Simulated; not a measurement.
Al: geometry relaxation

Al (P6₃/mmc, 4 atoms in the cell), computed with DFT, PBE, PAW with the program's default frozen-core files, scalar-relativistic, no spin polarisation.

Its volume is 0.55 times that of the source entry. It belongs to a series of runs on one base structure; here: shape and atoms relaxed at 0.55 of the volume. Figures and captions count atoms from 1; the log counts them from 0 in places.

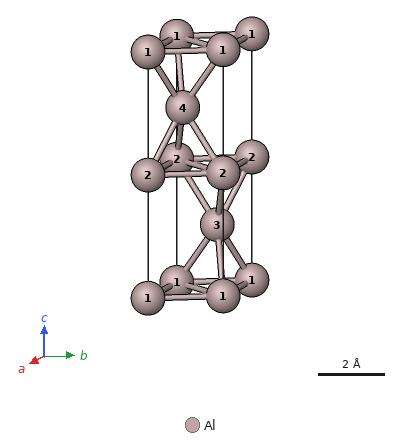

**Figure 1.** The starting structure (ball-and-stick view of the cell of the calculation, seen slightly off an axis; atoms are numbered from 1 in the order of the input). Near neighbours in the crystal (not all of them lie inside the picture): Al has 12 Al at 2.33 to 2.36 Å.

Summary:

- outcome: converged
- space group (tolerance 0.01 Å): P6₃/mmc (194)
- electrons treated: 12
- free energy: −2140.8845 eV
- Fermi energy: 15.582 eV
- pressure: 162.42 GPa
- final volume: 36.41 Å³
- largest force (length of the vector) at the end: under 0.001 eV/Å
- final cell: a = 2.343 Å, b = 2.343 Å, c = 7.657 Å, α = 90.00°, β = 90.00°, γ = 120.00°
- hardware: 1 thread of Intel Xeon (Sapphire Rapids), 192 GiB of memory available, shared host
- wall time: 8.8 s
- peak memory: 0.37 GiB

Notes:

The cell is under a pressure of 162 GPa at this level, so it is not at its equilibrium volume.

The input:
```yaml
crystal:
  lattice:
    - [2.3272476672, 0.0, 0.0]
    - [-1.1636238336, 2.0154556006, 0.0]
    - [0.0, 0.0, 7.7623925466]
  atoms:
    - { symbol: Al, position: [0.0, 0.0, 0.0] }
    - { symbol: Al, position: [0.0, 0.0, 0.5] }
    - { symbol: Al, position: [0.3333333333, 0.6666666667, 0.25] }
    - { symbol: Al, position: [0.6666666667, 0.3333333333, 0.75] }
kpoints:
  mp_grid: { grid: [14, 14, 4] }
scf:
  occupations: { method: fermi_dirac, width: 0.08 }
hamiltonian:
  xc: pbe
  pseudopotentials: { kind: paw }
output:
  forces: true
  stress: true
relax:
  f_tol: 0.005
  max_steps: 30
  cell: { stress_tol: 0.43, fix: [volume] }
```

Command:
```bash
dft run input.yaml --threads 1 --pin off --max-ram 3072MiB --backend cpu --events-out ev --progress --plain --runs-dir out
```

What the program printed:
```
Engine: dft, x86_64-unknown-linux-gnu
Pseudopotentials: kind: paw
Pseudopotential: Al, paw, valence charge 3, recommended cutoff 420 eV (normal), Al.paw
Functional definition: PBE
  parameter kappa = 0.804
  parameter beta = 0.06672455060314922
  exchange = pbe_x(kappa = kappa, mu = beta*pi^2/3)
  correlation = pbe_c(beta = beta)
Crystal: 4 atoms, lattice volume = 36.409 Å³
Basis set: ecut = 420 eV, 709 PW (Γ), exchange–correlation on 32×32×108 points (8 copies of the dense FFT grid, shifted against one another)
Bands: 10, of which v1, the nominal top of the filled ones, is band 6 counted from 1 (5 counted from 0)
Symmetry: 24 space group operations
Space group: P63/mmc (ITA 194), of the structure as read, at distance tolerance 3.3e-5 Å
k-points: 72 of 784
Non-local potential: Al, projectors of the file, l = 0: 2, l = 1: 2, l = 2: 1
PAW form: soft (Blöchl's): semilocal exchange-correlation on the pseudo side does not see the compensation charge
PAW one-centre angular grid: Al, 110 points (default); XC on 64 Gauss nodes
Initial density: superposition of atomic densities (neutral atoms: chi_scale 0, normalization atom), corrected by the library's trained network
Initial wavefunctions: pseudopotential atomic-orbital guess
Functional: x = pbe(κ = 0.804, μ = 0.2195149727645171), c = pbe(β = 0.06672455060314922)
SCF iter   1: F=—  HF=-2140.866847 eV  |F-HF|=—  |Δ(HF+E_count)|=         —  Δρ=4.94e-3  dr2=6.42e-3  ethr=1.77e-3  ⟨swp⟩=8.7  Hψ=7610  notcnv=0
preconditioner: auto → none  [metal: Δε(μ)=0.140 eV  Ē_g=10.274 eV  σ=0.080 eV  W_gap=0.39  n_scr=4 (ndim 8)  ℏωp=21.3 eV  f_vac=0.000  D(μ)=0.93/eV (n_scr^D=4)  sad-step TF]
SCF iter   2: F=—  HF=-2140.865200 eV  |F-HF|=—  |Δ(HF+E_count)|=   1.65e-3  Δρ=2.99e-3  dr2=2.41e-3  ethr=5.35e-5  ⟨swp⟩=1.4  Hψ=1348  notcnv=0  defer=3
SCF iter   3: F=—  HF=-2140.864181 eV  |F-HF|=—  |Δ(HF+E_count)|=   1.02e-3  Δρ=2.82e-4  dr2=5.48e-5  ethr=2.01e-5  ⟨swp⟩=1.5  Hψ=895  notcnv=0  defer=3
SCF iter   4: F=—  HF=-2140.864188 eV  |F-HF|=—  |Δ(HF+E_count)|=   6.82e-6  Δρ=6.04e-5  dr2=1.93e-6  ethr=4.57e-7  ⟨swp⟩=2.1  Hψ=1037  notcnv=0  defer=3
SCF iter   5: F=—  HF=-2140.864187 eV  |F-HF|=—  |Δ(HF+E_count)|=   5.29e-7  Δρ=1.33e-5  dr2=1.08e-7  ethr=1.60e-8  ⟨swp⟩=2.5  Hψ=1156  notcnv=0  defer=3
SCF iter   6: F=-2140.864187 eV  HF=-2140.864187 eV  |F-HF|=7.00e-9  |Δ(HF+E_count)|=   2.16e-8  Δρ=4.32e-6  dr2=1.06e-8  ethr=8.33e-10  ⟨swp⟩=4.3  Hψ=2273  notcnv=0
SCF 1 converged in 6 iterations: F = -2140.864187 eV  dr2 = 1.06e-8
  greatest PAW one-centre occupation: 0.547 electrons in one spin orbital (limit 2), on the Al atom at site 3 (counted from 0), in its partial waves of l = 0
relax step   1: F+E_penalty+E_count = -2140.86418734 eV  Δ(F+E_penalty+E_count) = +0.000e0 eV  max|allowed force component| = 3.701e-17 eV/Å  Δτ_max = 0.0000 Å  P = +162.714 GPa  Ω = 36.409 Å³  fix = [volume]  reactions: volume +162.714 GPa  (6 SCF iters, dr2 threshold 1.00e-7 eV, accepted)
Initial density: handed on by an earlier stage of this run
Initial wavefunctions: those handed on with the density
iter 1 solved again at ethr=2.38e-6 eV; its pass at ethr=3.10e-3 eV (dr2=2.86e-4 eV) is discarded
SCF iter   1: F=—  HF=-2140.879989 eV  |F-HF|=—  |Δ(HF+E_count)|=         —  Δρ=9.58e-4  dr2=2.71e-4  ethr=2.38e-6  ⟨swp⟩=2.3  Hψ=6303  notcnv=0
preconditioner: auto → none  [metal: Δε(μ)=0.130 eV  Ē_g=10.267 eV  σ=0.080 eV  W_gap=0.38  n_scr=4 (ndim 8)  ℏωp=21.3 eV  f_vac=0.000  D(μ)=0.92/eV (n_scr^D=4)]
SCF iter   2: F=—  HF=-2140.879951 eV  |F-HF|=—  |Δ(HF+E_count)|=   3.81e-5  Δρ=3.92e-4  dr2=4.43e-5  ethr=2.26e-6  ⟨swp⟩=1.0  Hψ=721  notcnv=0
iter 3 did not close the SCF: its close was put off for the readings that it lacked (scf_convergence_deferred on its scf_iter line)
SCF iter   3: F=-2140.879938 eV  HF=-2140.879938 eV  |F-HF|=3.43e-8  |Δ(HF+E_count)|=   1.35e-5  Δρ=1.59e-5  dr2=8.82e-8  ethr=3.70e-7  ⟨swp⟩=1.7  Hψ=994  notcnv=0
iter 4 did not close the SCF: its close was put off for the readings that it lacked (scf_convergence_deferred on its scf_iter line)
SCF iter   4: F=-2140.879938 eV  HF=-2140.879938 eV  |F-HF|=1.66e-9  |Δ(HF+E_count)|=   4.53e-9  Δρ=5.85e-6  dr2=6.00e-9  ethr=7.35e-10  ⟨swp⟩=2.1  Hψ=1132  notcnv=0
iter 5 did not close the SCF: its close was put off for the readings that it lacked (scf_convergence_deferred on its scf_iter line)
SCF iter   5: F=-2140.879938 eV  HF=-2140.879938 eV  |F-HF|=1.95e-10  |Δ(HF+E_count)|=   2.93e-9  Δρ=2.05e-6  dr2=7.30e-10  ethr=5.00e-11  ⟨swp⟩=1.7  Hψ=967  notcnv=0
SCF iter   6: F=-2140.879938 eV  HF=-2140.879938 eV  |F-HF|=4.55e-13  |Δ(HF+E_count)|=  3.21e-10  Δρ=4.08e-7  dr2=3.67e-11  ethr=6.08e-12  ⟨swp⟩=1.1  Hψ=1923  notcnv=0
SCF 2 converged in 6 iterations: F = -2140.879938 eV  dr2 = 3.67e-11
relax step   2: F+E_penalty+E_count = -2140.87993762 eV  Δ(F+E_penalty+E_count) = -1.575e-2 eV  max|allowed force component| = 4.048e-17 eV/Å  Δτ_max = 0.0000 Å  P = +162.529 GPa  Ω = 36.409 Å³  energy of the carried Pulay correction = -5.315e-6 eV  fix = [volume]  reactions: volume +162.529 GPa  (6 SCF iters, dr2 threshold 4.00e-7 eV, accepted)
iter 1 solved again at ethr=1.60e-6 eV; its pass at ethr=3.10e-3 eV (dr2=1.92e-4 eV) is discarded
SCF iter   1: F=—  HF=-2140.884350 eV  |F-HF|=—  |Δ(HF+E_count)|=         —  Δρ=7.88e-4  dr2=1.83e-4  ethr=1.60e-6  ⟨swp⟩=2.4  Hψ=6285  notcnv=0
preconditioner: auto → none  [metal: Δε(μ)=0.063 eV  Ē_g=10.260 eV  σ=0.080 eV  W_gap=0.19  n_scr=4 (ndim 8)  ℏωp=21.3 eV  f_vac=0.000  D(μ)=0.92/eV (n_scr^D=4)]
SCF iter   2: F=—  HF=-2140.884348 eV  |F-HF|=—  |Δ(HF+E_count)|=   2.02e-6  Δρ=3.25e-4  dr2=3.01e-5  ethr=1.52e-6  ⟨swp⟩=1.0  Hψ=722  notcnv=0
iter 3 did not close the SCF: its close was put off for the readings that it lacked (scf_convergence_deferred on its scf_iter line)
SCF iter   3: F=-2140.884339 eV  HF=-2140.884339 eV  |F-HF|=7.41e-8  |Δ(HF+E_count)|=   8.87e-6  Δρ=1.53e-5  dr2=1.23e-7  ethr=2.51e-7  ⟨swp⟩=1.7  Hψ=990  notcnv=0
iter 4 did not close the SCF: its close was put off for the readings that it lacked (scf_convergence_deferred on its scf_iter line)
SCF iter   4: F=-2140.884339 eV  HF=-2140.884339 eV  |F-HF|=4.47e-9  |Δ(HF+E_count)|=   2.10e-8  Δρ=6.09e-6  dr2=4.39e-9  ethr=1.02e-9  ⟨swp⟩=2.1  Hψ=1083  notcnv=0
iter 5 did not close the SCF: its close was put off for the readings that it lacked (scf_convergence_deferred on its scf_iter line)
SCF iter   5: F=-2140.884339 eV  HF=-2140.884339 eV  |F-HF|=3.00e-11  |Δ(HF+E_count)|=   4.82e-9  Δρ=6.83e-7  dr2=7.49e-11  ethr=3.66e-11  ⟨swp⟩=1.7  Hψ=875  notcnv=0
SCF iter   6: F=-2140.884339 eV  HF=-2140.884339 eV  |F-HF|=4.55e-13  |Δ(HF+E_count)|=  3.87e-11  Δρ=8.84e-8  dr2=1.71e-12  ethr=1.00e-12  ⟨swp⟩=1.0  Hψ=1837  notcnv=0
SCF 3 converged in 6 iterations: F = -2140.884339 eV  dr2 = 1.71e-12
relax step   3: F+E_penalty+E_count = -2140.88433934 eV  Δ(F+E_penalty+E_count) = -4.402e-3 eV  max|allowed force component| = 6.476e-17 eV/Å  Δτ_max = 0.0000 Å  P = +162.428 GPa  Ω = 36.409 Å³  energy of the carried Pulay correction = -9.626e-6 eV  fix = [volume]  reactions: volume +162.428 GPa  (6 SCF iters, dr2 threshold 4.00e-7 eV, accepted)
Basis set: ecut = 420 eV, 697 PW (Γ), exchange–correlation on 32×32×108 points (8 copies of the dense FFT grid, shifted against one another)
iter 1 solved again at ethr=2.92e-8 eV; its pass at ethr=3.10e-3 eV (dr2=3.50e-6 eV) is discarded
SCF iter   1: F=—  HF=-2140.884359 eV  |F-HF|=—  |Δ(HF+E_count)|=         —  Δρ=1.06e-4  dr2=3.36e-6  ethr=2.92e-8  ⟨swp⟩=2.3  Hψ=6058  notcnv=0
preconditioner: auto → none  [metal: Δε(μ)=0.043 eV  Ē_g=10.259 eV  σ=0.080 eV  W_gap=0.13  n_scr=4 (ndim 8)  ℏωp=21.3 eV  f_vac=0.000  D(μ)=0.92/eV (n_scr^D=4)]
SCF iter   2: F=—  HF=-2140.884407 eV  |F-HF|=—  |Δ(HF+E_count)|=   4.77e-5  Δρ=4.26e-5  dr2=5.21e-7  ethr=2.80e-8  ⟨swp⟩=2.3  Hψ=1171  notcnv=0
iter 3 did not close the SCF: its close was put off for the readings that it lacked (scf_convergence_deferred on its scf_iter line)
SCF iter   3: F=-2140.884407 eV  HF=-2140.884407 eV  |F-HF|=2.34e-8  |Δ(HF+E_count)|=   1.42e-7  Δρ=5.86e-6  dr2=2.94e-8  ethr=4.34e-9  ⟨swp⟩=1.9  Hψ=1013  notcnv=0
iter 4 did not close the SCF: its close was put off for the readings that it lacked (scf_convergence_deferred on its scf_iter line)
SCF iter   4: F=-2140.884407 eV  HF=-2140.884407 eV  |F-HF|=2.98e-10  |Δ(HF+E_count)|=   9.01e-9  Δρ=1.31e-6  dr2=6.74e-10  ethr=2.45e-10  ⟨swp⟩=2.3  Hψ=1033  notcnv=0
iter 5 did not close the SCF: its close was put off for the readings that it lacked (scf_convergence_deferred on its scf_iter line)
SCF iter   5: F=-2140.884407 eV  HF=-2140.884407 eV  |F-HF|=1.82e-12  |Δ(HF+E_count)|=  2.05e-11  Δρ=2.62e-7  dr2=1.72e-11  ethr=5.61e-12  ⟨swp⟩=2.1  Hψ=1053  notcnv=0
SCF iter   6: F=-2140.884407 eV  HF=-2140.884407 eV  |F-HF|=4.55e-13  |Δ(HF+E_count)|=  5.00e-12  Δρ=3.07e-8  dr2=2.95e-13  ethr=1.00e-12  ⟨swp⟩=1.0  Hψ=1733  notcnv=0
SCF 4 converged in 6 iterations: F = -2140.884407 eV  dr2 = 2.95e-13
relax step   4: F+E_penalty+E_count = -2140.88440697 eV  Δ(F+E_penalty+E_count) = -6.764e-5 eV  max|allowed force component| = 3.701e-17 eV/Å  Δτ_max = 0.0000 Å  P = +162.418 GPa  Ω = 36.409 Å³  energy of the carried Pulay correction = -1.020e-5 eV  fix = [volume]  reactions: volume +162.418 GPa  (6 SCF iters, dr2 threshold 4.00e-7 eV, accepted)
Initial wavefunctions: pseudopotential atomic-orbital guess (no wavefunctions were taken with the density)
iter 1 solved again at ethr=7.69e-8 eV; its pass at ethr=3.10e-3 eV (dr2=9.23e-6 eV) is discarded
SCF iter   1: F=—  HF=-2140.884417 eV  |F-HF|=—  |Δ(HF+E_count)|=         —  Δρ=2.34e-5  dr2=3.70e-8  ethr=7.69e-8  ⟨swp⟩=3.8  Hψ=9736  notcnv=0  defer=2
SCF iter   2: F=—  HF=-2140.884466 eV  |F-HF|=—  |Δ(HF+E_count)|=   4.86e-5  Δρ=1.21e-5  dr2=2.04e-8  ethr=3.08e-10  ⟨swp⟩=2.3  Hψ=1250  notcnv=0
SCF iter   3: F=—  HF=-2140.884466 eV  |F-HF|=—  |Δ(HF+E_count)|=   7.45e-9  Δρ=8.43e-6  dr2=4.61e-9  ethr=1.70e-10  ⟨swp⟩=1.5  Hψ=914  notcnv=0
iter 4 did not close the SCF: its close was put off for the readings that it lacked (scf_convergence_deferred on its scf_iter line)
SCF iter   4: F=-2140.884466 eV  HF=-2140.884466 eV  |F-HF|=2.41e-10  |Δ(HF+E_count)|=   1.31e-8  Δρ=1.12e-6  dr2=4.94e-10  ethr=3.84e-11  ⟨swp⟩=2.2  Hψ=1075  notcnv=0
iter 5 did not close the SCF: its close was put off for the readings that it lacked (scf_convergence_deferred on its scf_iter line)
SCF iter   5: F=-2140.884466 eV  HF=-2140.884466 eV  |F-HF|=8.55e-11  |Δ(HF+E_count)|=  3.32e-11  Δρ=5.88e-7  dr2=1.51e-10  ethr=4.11e-12  ⟨swp⟩=1.0  Hψ=720  notcnv=0
SCF iter   6: F=-2140.884466 eV  HF=-2140.884466 eV  |F-HF|=1.09e-11  |Δ(HF+E_count)|=  2.86e-11  Δρ=2.39e-7  dr2=2.20e-11  ethr=1.25e-12  ⟨swp⟩=2.0  Hψ=2123  notcnv=0
SCF 5 converged in 6 iterations: F = -2140.884466 eV  dr2 = 2.20e-11
relax step   5: F+E_penalty+E_count = -2140.88446586 eV  Δ(F+E_penalty+E_count) = -5.888e-5 eV  max|allowed force component| = 3.701e-17 eV/Å  Δτ_max = 0.0000 Å  P = +162.424 GPa  Ω = 36.409 Å³  fix = [volume]  reactions: volume +162.424 GPa  stress off target by 6.05e-2 GPa on what of the cell is left free  SCF on the basis re-selected at this cell (its energy is not comparable with the rows above)  (6 SCF iters)
```

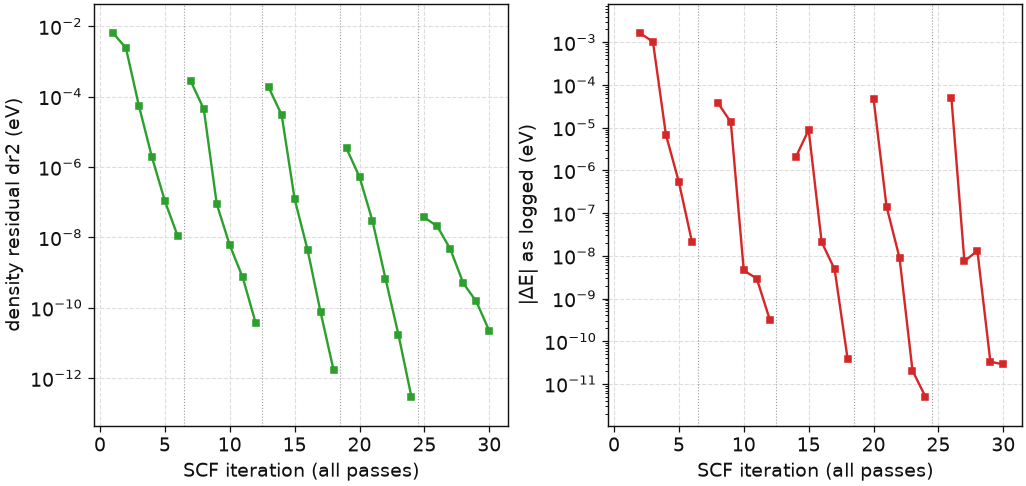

**Figure 2.** Convergence of the self-consistent field: density residual dr2 and size of the energy change against the SCF iteration. The dotted lines part the SCF passes of the relaxation: geometry steps, rejected trials and re-solves on a re-selected basis. The 5 passes take 6 iterations each, 30 in all.

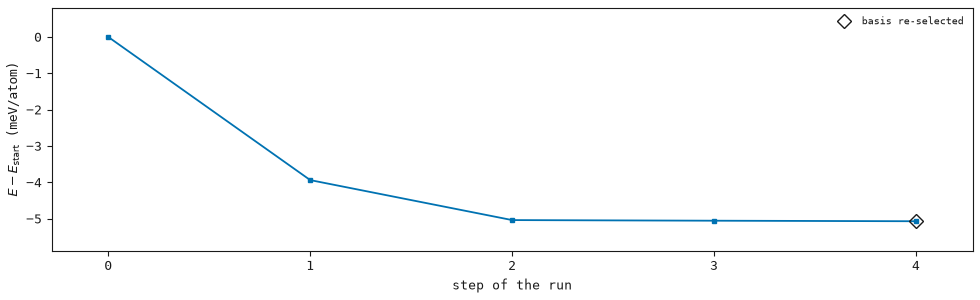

**Figure 3.** Progress of the relaxation, step by step (the first geometry is step 0 here and step 1 in the log).

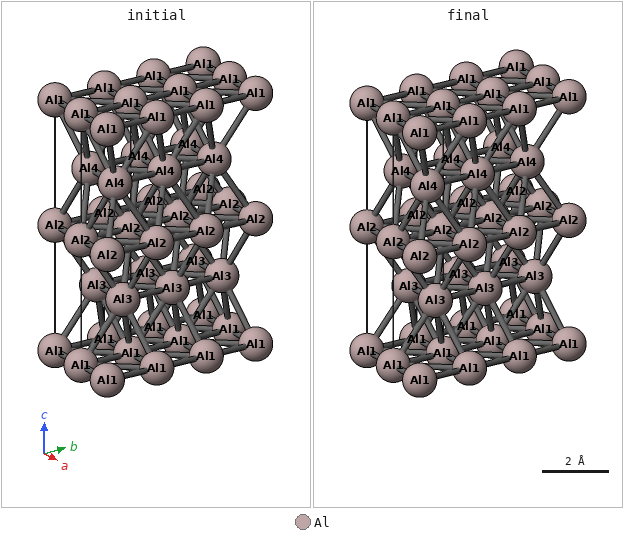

**Figure 4.** Before (left) and after (right) the relaxation, at one scale (ball-and-stick view of the cell of the calculation, repeated 2 × 3 × 1, seen slightly off an axis). The atoms keep their places relative to the cell (all moves are under 0.005 Å). The drawn cell changes at constant volume: a = b 2.327 → 2.343 Å (+0.7 %), c 7.762 → 7.657 Å (−1.4 %). Among the contacts that change: Al1–Al3 2.360 → 2.344 Å, Al1–Al1 2.327 → 2.343 Å. The space group stays P6_3/mmc (No. 194). After 3 geometry steps the energy has fallen by 5.1 meV per atom. All forces vanish by symmetry, so only the cell relaxes. The pressure goes from 162.71 to 162.42 GPa. A last SCF at the same geometry on a re-selected plane-wave basis shifts the energy by next to nothing (0.0 meV per atom). (Atoms are counted from 1 in the order of the input.)

```
basis re-selected at this cell: Δ(F+E_penalty+E_count) = -5.888e-5 eV, ΔP = +0.006 GPa vs the last step (what re-selecting the basis moved, of the pressure what is left beyond the Pulay correction that the steps carried, after the strain that the cell walked since its last selection, with what the two solves' SCF thresholds leave and, on support functions, any second-order correction that the steps lacked; it is no measure of the basis error at this ecutwfc). This SCF's stress stands 6.05e-2 GPa from its target on what of the cell is left free (relax.cell.stress_tol is 4.30e-1 GPa) and its largest allowed force component is 3.70e-17 eV/Å (relax.f_tol is 5.00e-3 eV/Å): within both
SCF converged after 6 iterations
Free energy (F): -2140.884466 eV
Harris-Foulkes:  -2140.884466 eV  (|F-HF|=1.09e-11)
Internal energy: -2140.864998 eV  (E = F + TS)
E sigma→0 (E₀):  -2140.874732 eV
Entropy (-TS):   -0.019468 eV (-4.867 meV/atom)
Fermi energy:    15.582350 eV
--- Per-component energies (eV) ---
  E_band       = 113.397349
  E_kinetic    = 139.619030
  E_local      = 76.043765  (includes V_loc(G=0)·N_el)
  E_nonlocal   = 54.026228
  E_hartree    = 1.736878
  E_xc         = -177.157248
  E_vxc        = -139.027244  (∫ρ·V_xc dr)
  E_paw        = -1876.593135  (= ΣΔE_a)
  E_vpaw       = -20.738171  (= ΣTr[D̂ρ^β])
  E_aug_tail   = -0.000015  (compensation charges beyond the density's cutoff)
  E_ewald      = -358.540501
  E_smearing   = -0.019468  (= −TS)
  E_closure    = 0.000000  (closes the sum)
  Σ components = -2140.884466   (vs F -2140.884466, Δ=0.00e0)
--- Forces (eV/Å), atoms counted from 1 ---
  atom   1  Al    -0.00000000     0.00000000     0.00000000
  atom   2  Al     0.00000000     0.00000000    -0.00000000
  atom   3  Al    -0.00000000    -0.00000000     0.00000000
  atom   4  Al     0.00000000     0.00000000    -0.00000000
  max |Σ_I F_I| component: 6.55e-32 eV/Å
--- Stress (GPa, compression-positive) ---
      162.454721       0.000000       0.000000
        0.000000     162.454721       0.000000
        0.000000       0.000000     162.363925
  P = ⅓ Tr σ = 162.4245 GPa (1624.245 kbar)
--- Relaxed structure (4 steps of the walk, 4 accepted, 1 SCFs on fresh bases) ---
  F+E_penalty+E_count = -2140.88446586 eV   max|allowed force component| = 3.701e-17 eV/Å   (the final SCF, on the basis selected at the relaxed cell)
  cell:  # Å, volume = 36.4092 Å³
    - [2.3432214851645683, 5.63466413394221e-36, 0.0]
    - [-1.1716107425822841, 2.0292893328460173, 0.0]
    - [0.0, 0.0, 7.656920308867561]
  atoms:
    - { symbol: Al, position: [-9.426498602848726e-35, -1.9111608747613421e-34, 9.287985169213426e-38] }
    - { symbol: Al, position: [-1.002992553398599e-34, -1.9111608747613421e-34, 0.5000000000000001] }
    - { symbol: Al, position: [0.33333333333333337, 0.6666666666666669, 0.25000000000000006] }
    - { symbol: Al, position: [0.6666666666666667, 0.33333333333333337, 0.7500000000000001] }
```

Trajectory as extended XYZ (Å, eV, eV/Å), 5 frames, from step=1 to step=5:
```
4
Lattice="2.3272 0.0000 0.0000 -1.1636 2.0155 0.0000 0.0000 0.0000 7.7624" Properties=species:S:1:pos:R:3:forces:R:3 step=1 energy=-2140.86419 pressure_GPa=162.71
Al    0.0000    0.0000    0.0000    0.0000   0.0000   0.0000
Al    0.0000    0.0000    3.8812    0.0000   0.0000   0.0000
Al    0.0000    1.3436    1.9406    0.0000   0.0000   0.0000
Al    1.1636    0.6718    5.8218    0.0000   0.0000   0.0000
4
Lattice="2.3355 0.0000 0.0000 -1.1678 2.0226 0.0000 0.0000 0.0000 7.7074" Properties=species:S:1:pos:R:3:forces:R:3 step=2 energy=-2140.87994 pressure_GPa=162.53
Al    0.0000    0.0000    0.0000    0.0000   0.0000   0.0000
Al    0.0000    0.0000    3.8537    0.0000   0.0000   0.0000
Al    0.0000    1.3484    1.9269    0.0000   0.0000   0.0000
Al    1.1678    0.6742    5.7806    0.0000   0.0000   0.0000
4
Lattice="2.3423 0.0000 0.0000 -1.1712 2.0285 0.0000 0.0000 0.0000 7.6628" Properties=species:S:1:pos:R:3:forces:R:3 step=3 energy=-2140.88434 pressure_GPa=162.43
Al    0.0000    0.0000    0.0000    0.0000   0.0000   0.0000
Al    0.0000    0.0000    3.8314    0.0000   0.0000   0.0000
Al    0.0000    1.3523    1.9157    0.0000   0.0000   0.0000
Al    1.1712    0.6762    5.7471    0.0000   0.0000   0.0000
4
Lattice="2.3432 0.0000 0.0000 -1.1716 2.0293 0.0000 0.0000 0.0000 7.6569" Properties=species:S:1:pos:R:3:forces:R:3 step=4 energy=-2140.88441 pressure_GPa=162.42
Al    0.0000    0.0000    0.0000    0.0000   0.0000   0.0000
Al    0.0000    0.0000    3.8285    0.0000   0.0000   0.0000
Al    0.0000    1.3529    1.9142    0.0000   0.0000   0.0000
Al    1.1716    0.6764    5.7427    0.0000   0.0000   0.0000
4
Lattice="2.3432 0.0000 0.0000 -1.1716 2.0293 0.0000 0.0000 0.0000 7.6569" Properties=species:S:1:pos:R:3:forces:R:3 step=5 energy=-2140.88447 pressure_GPa=162.42
Al    0.0000    0.0000    0.0000    0.0000   0.0000   0.0000
Al    0.0000    0.0000    3.8285    0.0000   0.0000   0.0000
Al    0.0000    1.3529    1.9142    0.0000   0.0000   0.0000
Al    1.1716    0.6764    5.7427    0.0000   0.0000   0.0000
```
